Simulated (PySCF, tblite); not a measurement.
# C₄H₉ radical: changes of charge

Aim: compute the changes of charge of C₄H₉ radical (`C[C](C)C`).

Programs: tblite 0.8.0 and PySCF 2.14.0, with routines of our own; each step states its level. All values are computed. Atoms count from 0.

## 1. The starting structure

13 atoms, charge 0, multiplicity 2; geometry from: start built from the parent or by distance geometry.

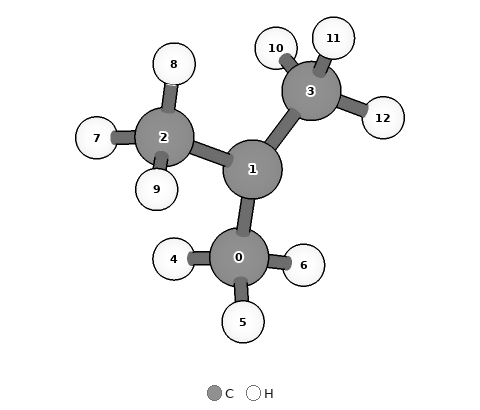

The starting geometry (carbon grey, hydrogen white).

## 2. Geometry optimisation with GFN2-xTB

Job settings and geometry (Å):

```
{"job": {"kind": "relax", "xc": "GFN2-xTB", "basis": "xTB"}, "charge": 0, "multiplicity": 2}
C     -0.312600     1.408400     0.286200
C     -0.068100    -0.034200     0.369300
C      1.391200    -0.455900     0.253700
C     -1.043200    -0.932200    -0.275800
H      0.186800     1.910700    -0.528800
H     -0.052000     1.882200     1.258400
H     -1.429300     1.575400     0.177300
H      1.927200     0.038000    -0.572900
H      1.508000    -1.559800     0.151100
H      1.877600    -0.160600     1.206500
H     -0.991100    -0.979900    -1.377600
H     -0.896000    -1.997600     0.120500
H     -2.107200    -0.693600     0.018100
```

Started as:

```
> OMP_NUM_THREADS=1 python redox_run.py task.json out
```

The driver reads the jobs from task.json and runs them one after another.

The program printed:

```text
step      E/eV     max force
  0    -355.63557    2.436
  1    -355.83948    1.002
  2    -355.87652    0.603
  3    -355.89530    0.337
  4    -355.90139    0.204
  5    -355.90423    0.199
  6    -355.90747    0.153
  7    -355.91015    0.156
  8    -355.91245    0.153
  9    -355.91434    0.096
 10    -355.91617    0.154
 11    -355.91813    0.180
 12    -355.92032    0.158
 13    -355.92264    0.130
 14    -355.92506    0.139
 15    -355.92727    0.118
 16    -355.92880    0.097
 17    -355.92980    0.072
 18    -355.93045    0.060
 19    -355.93081    0.052
 20    -355.93099    0.027
 21    -355.93105    0.021
 22    -355.93108    0.017
 23    -355.93111    0.015
 24    -355.93115    0.014
 25    -355.93118    0.011
 26    -355.93120    0.010
 27    -355.93121    0.011
 28    -355.93123    0.016
 29    -355.93128    0.020
 30    -355.93135    0.023
 31    -355.93142    0.017
 32    -355.93146    0.015
 33    -355.93148    0.014
 34    -355.93151    0.016
 35    -355.93155    0.019
 36    -355.93159    0.016
 37    -355.93164    0.019
 38    -355.93169    0.022
 39    -355.93179    0.028
 40    -355.93198    0.048
 41    -355.93232    0.064
 42    -355.93284    0.076
 43    -355.93358    0.095
 44    -355.93444    0.092
 45    -355.93505    0.101
 46    -355.93529    0.159
 47    -355.93653    0.107
 48    -355.93713    0.045
 49    -355.93776    0.052
 50    -355.93835    0.051
 51    -355.93848    0.018
 52    -355.93854    0.020
 53    -355.93859    0.020
 54    -355.93867    0.023
 55    -355.93875    0.026
 56    -355.93881    0.015
 57    -355.93885    0.013
 58    -355.93887    0.010
```

The steps of the relaxation: (not every step is listed)

| step | energy from step 0 (eV) | largest force (eV/Å) |
| --- | --- | --- |
| 0 | 0.0000 | 2.4360 |
| 1 | -0.2039 | 1.0019 |
| 2 | -0.2410 | 0.6035 |
| 3 | -0.2597 | 0.3375 |
| 4 | -0.2658 | 0.2043 |
| 5 | -0.2687 | 0.1986 |
| 6 | -0.2719 | 0.1534 |
| 7 | -0.2746 | 0.1559 |
| 8 | -0.2769 | 0.1531 |
| 12 | -0.2848 | 0.1578 |
| 16 | -0.2932 | 0.0966 |
| 20 | -0.2954 | 0.0266 |
| 24 | -0.2956 | 0.0144 |
| 28 | -0.2957 | 0.0161 |
| 32 | -0.2959 | 0.0145 |
| 36 | -0.2960 | 0.0157 |
| 40 | -0.2964 | 0.0481 |
| 44 | -0.2989 | 0.0916 |
| 48 | -0.3016 | 0.0450 |
| 52 | -0.3030 | 0.0197 |
| 53 | -0.3030 | 0.0203 |
| 54 | -0.3031 | 0.0230 |
| 55 | -0.3032 | 0.0263 |
| 56 | -0.3032 | 0.0154 |
| 57 | -0.3033 | 0.0126 |
| 58 | -0.3033 | 0.0100 |

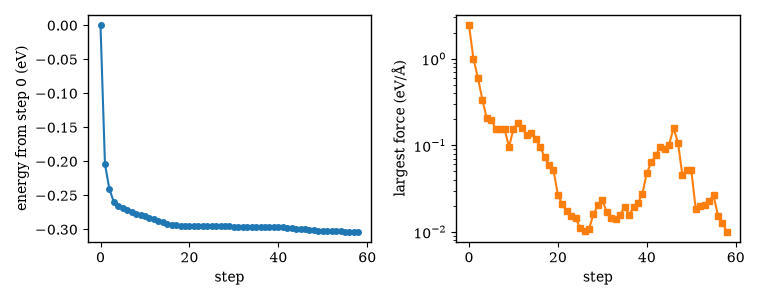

Energy and force, step by step.

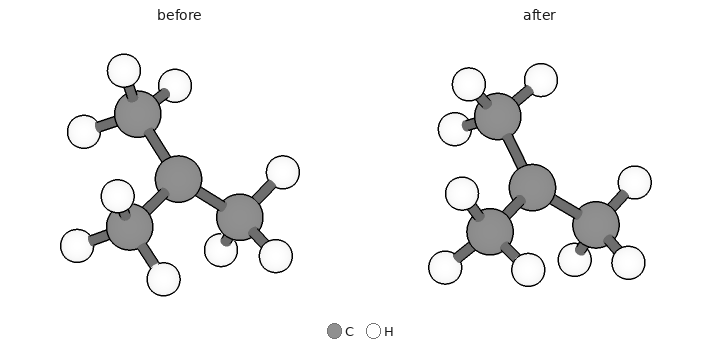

The geometry before (left) and after (right).

Close pairs (by a distance rule), those that changed most:

| bond | before (Å) | after (Å) | change (Å) |
| --- | --- | --- | --- |
| C3–H11 | 1.146 | 1.090 | -0.057 |
| C0–H6 | 1.134 | 1.089 | -0.045 |
| C3–H12 | 1.129 | 1.089 | -0.040 |
| C1–C2 | 1.523 | 1.485 | -0.038 |
| C2–H8 | 1.115 | 1.089 | -0.026 |
| C0–H5 | 1.112 | 1.090 | -0.023 |
| C2–H9 | 1.110 | 1.090 | -0.020 |
| C0–C1 | 1.466 | 1.485 | +0.020 |

The end geometry stands in the next job.

## 3. Infrared spectrum with GFN2-xTB

Job settings and geometry (Å):

```
{"job": {"kind": "ir", "xc": "GFN2-xTB", "basis": "xTB"}, "charge": 0, "multiplicity": 2}
C     -0.361175     1.408619     0.349921
C     -0.037545    -0.035488     0.224062
C      1.378116    -0.469535     0.338670
C     -1.033521    -0.953831    -0.383678
H     -0.160544     1.951869    -0.583792
H      0.241908     1.876762     1.127821
H     -1.414789     1.555294     0.584315
H      1.925924    -0.312298    -0.600567
H      1.445712    -1.530493     0.576023
H      1.897213     0.098379     1.110142
H     -0.992486    -0.927563    -1.481358
H     -0.851289    -1.984537    -0.081147
H     -2.046301    -0.676205    -0.094461
```

The program printed:

```text
mode    cm-1     km/mol
  1      42.5      0.00
  2      71.0      0.10
  3      76.1      0.13
  4     228.8     10.34
  5     376.5      0.05
  6     378.8      0.05
  7     820.3      0.23
  8     960.5      0.50
  9     960.8      0.52
 10     971.5      0.00
 11    1021.2      0.93
 12    1021.8      0.94
 13    1076.3      4.43
 14    1309.5     39.75
 15    1312.2     40.63
 16    1395.0      2.77
 17    1395.4      2.77
 18    1416.3      0.79
 19    1471.8      0.23
 20    1472.1      0.24
 21    1476.5      0.00
 22    1487.8      7.40
 23    1488.3      1.29
 24    1489.4      1.82
 25    2857.5     18.84
 26    2858.3     17.82
 27    2867.2    105.41
 28    2998.3     13.22
 29    3002.9      8.40
 30    3004.0     44.39
 31    3005.6      8.94
 32    3009.9     65.20
 33    3011.6    101.74
ZPE 301.075  H(298)-E 321.426  G(298)-E 225.110 kJ/mol  S 323.04 J/(mol K)
```

The strongest bands and the atoms that carry them (share of the mass-weighted mode):

| cm⁻¹ | km/mol | atoms |
| --- | --- | --- |
| 1310 | 39.8 | C1 61 % |
| 1312 | 40.6 | C1 61 % |
| 2858 | 18.8 | H10 53 %, H4 38 % |
| 2858 | 17.8 | H7 55 %, H4 25 %, H10 12 % |
| 2867 | 105.4 | H7 36 %, H4 29 %, H10 27 % |
| 3004 | 44.4 | H9 64 %, H5 11 % |
| 3010 | 65.2 | H8 52 %, H6 17 %, H9 11 % |
| 3012 | 101.7 | H12 42 %, H6 33 % |

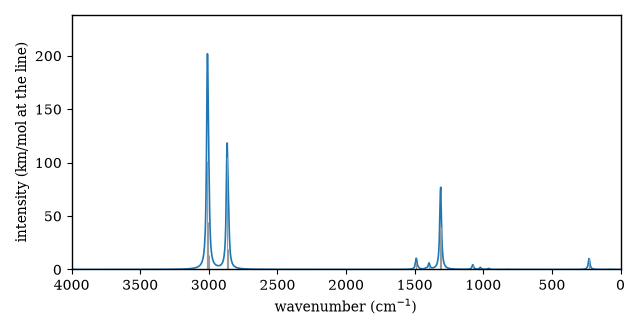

The infrared spectrum from these modes, unscaled. Lines are broadened to a width of 14 cm⁻¹ (Lorentzian).

## 4. Geometry optimisation at PBE0-D3(BJ)/def2-SVP

The job, as its differences from that of step 3:

```diff
@@ -1,2 +1,2 @@
-{"job": {"kind": "ir", "xc": "GFN2-xTB", "basis": "xTB"}, "charge": 0, "multiplicity": 2}
+{"job": {"xc": "PBE0", "basis": "def2-SVP", "d3": "d3bj", "grid": 1, "kind": "geom"}, "charge": 0, "multiplicity": 2}
 C     -0.361175     1.408619     0.349921
```

The program printed:

```text
step   0  E = -157.49024434  max force = 0.008579
step   1  E = -157.49140390  max force = 0.001758
step   2  E = -157.49142440  max force = 0.000098
step   3  E = -157.49142642  max force = 0.000136
optimisation converged
```

Wall time 14 s (1 thread of Arm Neoverse V2, shared host).

Along the way:

| step | energy from step 0 (eV) | largest force component (eV/Å) |
| --- | --- | --- |
| 0 | 0.0000 | 0.4412 |
| 1 | -0.0316 | 0.0904 |
| 2 | -0.0321 | 0.0050 |
| 3 | -0.0322 | 0.0070 |

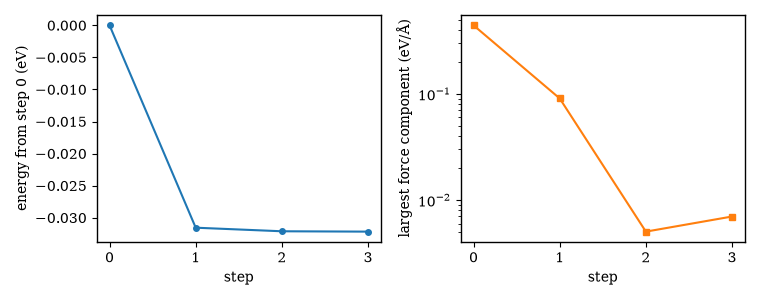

Energy and largest force along the relaxation.

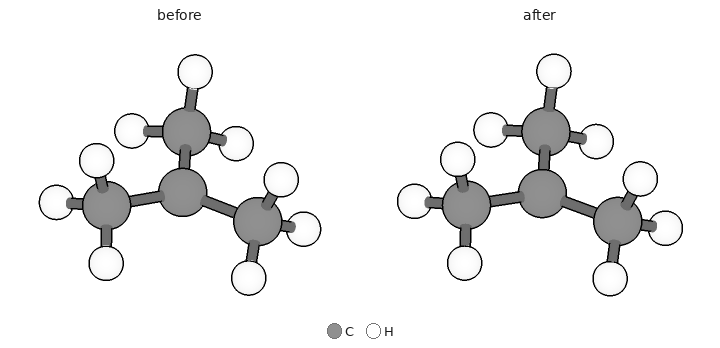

The geometry before (left) and after (right).

Distances of close pairs at the start and the end, largest changes first:

| bond | before (Å) | after (Å) | change (Å) |
| --- | --- | --- | --- |
| C2–H7 | 1.099 | 1.112 | +0.013 |
| C0–H4 | 1.099 | 1.112 | +0.013 |
| C3–H10 | 1.099 | 1.112 | +0.013 |
| C3–H12 | 1.089 | 1.102 | +0.013 |
| C2–H8 | 1.089 | 1.102 | +0.013 |
| C0–H6 | 1.089 | 1.102 | +0.013 |
| C3–H11 | 1.090 | 1.102 | +0.013 |
| C2–H9 | 1.090 | 1.102 | +0.013 |

The final coordinates are the input of the step that follows.

| at the end point | value |
| --- | --- |
| point group (found at 0.08 Å tolerance) | C3v |
| rotational constants (GHz, main isotopes) | 8.017, 8.010, 4.350 |
| dipole moment (D) | 0.25 |
| ⟨S²⟩ | 0.755 |

## 5. Harmonic vibrations (C₄H₉ radical): PBE0-D3(BJ)/def2-SVP

Job settings and geometry (Å):

```
{"job": {"xc": "PBE0", "basis": "def2-SVP", "d3": "d3bj", "grid": 2, "kind": "hessian"}, "charge": 0, "multiplicity": 2}
C     -0.360781     1.410122     0.360105
C     -0.046006    -0.042202     0.258766
C      1.375789    -0.477177     0.347949
C     -1.036288    -0.950602    -0.383876
H     -0.165951     1.944315    -0.595007
H      0.253613     1.910451     1.126189
H     -1.421723     1.583860     0.602355
H      1.916582    -0.324654    -0.611092
H      1.462527    -1.549630     0.586310
H      1.931498     0.091184     1.111332
H     -0.982038    -0.905319    -1.493174
H     -0.865441    -2.003817    -0.107773
H     -2.071338    -0.687164    -0.112372
```

The program printed:

```text
coarse grid: 9928 points
cycle   1  E = -157.4309423887  dE =  7.876e-02  |g| = 2.417e-01  |ddm| = 2.404e+00
cycle   2  E = -157.4309824875  dE = -4.010e-05  |g| = 2.575e-01  |ddm| = 5.781e-01
cycle   3  E = -157.4677917416  dE = -3.681e-02  |g| = 1.755e-02  |ddm| = 3.151e-01
cycle   4  E = -157.4679677430  dE = -1.760e-04  |g| = 1.407e-02  |ddm| = 3.755e-02
cycle   5  E = -157.4680758421  dE = -1.081e-04  |g| = 2.127e-03  |ddm| = 1.927e-02
cycle   6  E = -157.4680806060  dE = -4.764e-06  |g| = 8.022e-04  |ddm| = 5.174e-03
final grid: 93184 points
cycle   7  E = -157.4914477996  dE = -2.224e-05  |g| = 4.859e-03  |ddm| = 1.850e-02
cycle   8  E = -157.4914455504  dE =  2.249e-06  |g| = 5.284e-03  |ddm| = 1.097e-02
cycle   9  E = -157.4914607086  dE = -1.516e-05  |g| = 2.267e-04  |ddm| = 5.900e-03
cycle  10  E = -157.4914607354  dE = -2.682e-08  |g| = 1.052e-04  |ddm| = 3.853e-04
cycle  11  E = -157.4914607434  dE = -7.951e-09  |g| = 2.415e-05  |ddm| = 1.731e-04
cycle  12  E = -157.4914607441  dE = -7.482e-10  |g| = 9.155e-06  |ddm| = 7.685e-05
cycle  13  E = -157.4914607442  dE = -9.197e-11  |g| = 2.189e-06  |ddm| = 2.231e-05
converged SCF energy = -157.4914607442

mode    cm-1
  1     131.1
  2     131.4
  3     132.3
  4     263.9
  5     383.1
  6     383.8
  7     788.4
  8     920.0
  9     920.2
 10     954.7
 11    1008.5
 12    1009.0
 13    1079.0
 14    1305.2
 15    1305.5
 16    1384.3
 17    1384.5
 18    1397.1
 19    1435.5
 20    1440.0
 21    1440.1
 22    1457.6
 23    1466.1
 24    1466.5
 25    2967.4
 26    2967.6
 27    2976.3
 28    3079.8
 29    3079.9
 30    3080.1
 31    3135.8
 32    3138.3
 33    3138.4
ZPE 305.954  H(298)-E 325.196  G(298)-E 231.555 kJ/mol  S 314.07 J/(mol K)
```

Run time: 4.3 min. Hardware: 1 thread of Arm Neoverse V2, shared host; peak memory 1.7 GiB.

Zero-point energy 305.95 kJ/mol (xTB gave 301.07).

## 6. Single point (C₄H₉ radical): wB97X-D3(BJ)/ma-def2-TZVP

Geometry: PBE0-D3(BJ)/def2-SVP.

The job, as its differences from that of step 5:

```diff
@@ -1,2 +1,2 @@
-{"job": {"xc": "PBE0", "basis": "def2-SVP", "d3": "d3bj", "grid": 2, "kind": "hessian"}, "charge": 0, "multiplicity": 2}
+{"job": {"kind": "sp", "xc": "wB97X", "basis": "ma-def2-TZVP", "d3": "d3bj", "grid": 2}, "charge": 0, "multiplicity": 2}
 C     -0.360781     1.410122     0.360105
```

The program printed:

```text
coarse grid: 9928 points
cycle   1  E = -157.9414026461  dE =  2.713e-01  |g| = 1.482e-01  |ddm| = 1.798e+00
cycle   2  E = -157.9551773104  dE = -1.377e-02  |g| = 6.633e-02  |ddm| = 2.377e-01
cycle   3  E = -157.9576000175  dE = -2.423e-03  |g| = 2.505e-02  |ddm| = 1.303e-01
cycle   4  E = -157.9581002149  dE = -5.002e-04  |g| = 5.204e-03  |ddm| = 4.189e-02
cycle   5  E = -157.9581385548  dE = -3.834e-05  |g| = 2.630e-03  |ddm| = 3.310e-02
cycle   6  E = -157.9581457126  dE = -7.158e-06  |g| = 6.706e-04  |ddm| = 1.710e-02
final grid: 93184 points
cycle   7  E = -157.9444280604  dE = -4.074e-05  |g| = 1.860e-03  |ddm| = 3.739e-02
cycle   8  E = -157.9444294233  dE = -1.363e-06  |g| = 1.075e-03  |ddm| = 6.973e-03
cycle   9  E = -157.9444299589  dE = -5.356e-07  |g| = 1.995e-04  |ddm| = 1.192e-03
cycle  10  E = -157.9444300075  dE = -4.857e-08  |g| = 6.319e-05  |ddm| = 1.683e-03
cycle  11  E = -157.9444300144  dE = -6.903e-09  |g| = 3.009e-05  |ddm| = 7.953e-04
converged SCF energy = -157.9444300144
```

Wall time 14 s (1 thread of Arm Neoverse V2, shared host); peak memory 0.65 GiB.

## 7. Single point (C4H9+): wB97X-D3(BJ)/ma-def2-TZVP

Geometry: PBE0-D3(BJ)/def2-SVP, that of another charge or spin state.

The job, as its differences from that of step 6:

```diff
@@ -1,2 +1,2 @@
-{"job": {"kind": "sp", "xc": "wB97X", "basis": "ma-def2-TZVP", "d3": "d3bj", "grid": 2}, "charge": 0, "multiplicity": 2}
+{"job": {"kind": "sp", "xc": "wB97X", "basis": "ma-def2-TZVP", "d3": "d3bj", "grid": 2}, "charge": 1, "multiplicity": 1}
 C     -0.360781     1.410122     0.360105
```

The program printed:

```text
coarse grid: 9928 points
cycle   1  E = -157.6441036077  dE =  5.686e-01  |g| = 4.172e-01  |ddm| = 2.258e+00
cycle   2  E = -157.6693537768  dE = -2.525e-02  |g| = 3.375e-01  |ddm| = 5.810e-01
cycle   3  E = -157.6962521461  dE = -2.690e-02  |g| = 3.064e-02  |ddm| = 2.074e-01
cycle   4  E = -157.6965772356  dE = -3.251e-04  |g| = 8.881e-03  |ddm| = 8.220e-02
cycle   5  E = -157.6966006991  dE = -2.346e-05  |g| = 2.643e-03  |ddm| = 1.096e-02
cycle   6  E = -157.6966037853  dE = -3.086e-06  |g| = 6.037e-04  |ddm| = 6.186e-03
final grid: 93184 points
cycle   7  E = -157.6826153210  dE = -3.971e-05  |g| = 2.316e-03  |ddm| = 5.105e-02
cycle   8  E = -157.6826162753  dE = -9.543e-07  |g| = 1.214e-03  |ddm| = 5.614e-03
cycle   9  E = -157.6826165878  dE = -3.125e-07  |g| = 1.846e-04  |ddm| = 1.200e-03
cycle  10  E = -157.6826165991  dE = -1.129e-08  |g| = 3.323e-05  |ddm| = 4.503e-04
cycle  11  E = -157.6826165995  dE = -3.702e-10  |g| = 1.510e-05  |ddm| = 6.185e-05
converged SCF energy = -157.6826165995
```

It took 6.6 s on 1 thread of Arm Neoverse V2, shared host; peak memory 0.64 GiB.

(Continued in part 2 of 3.)
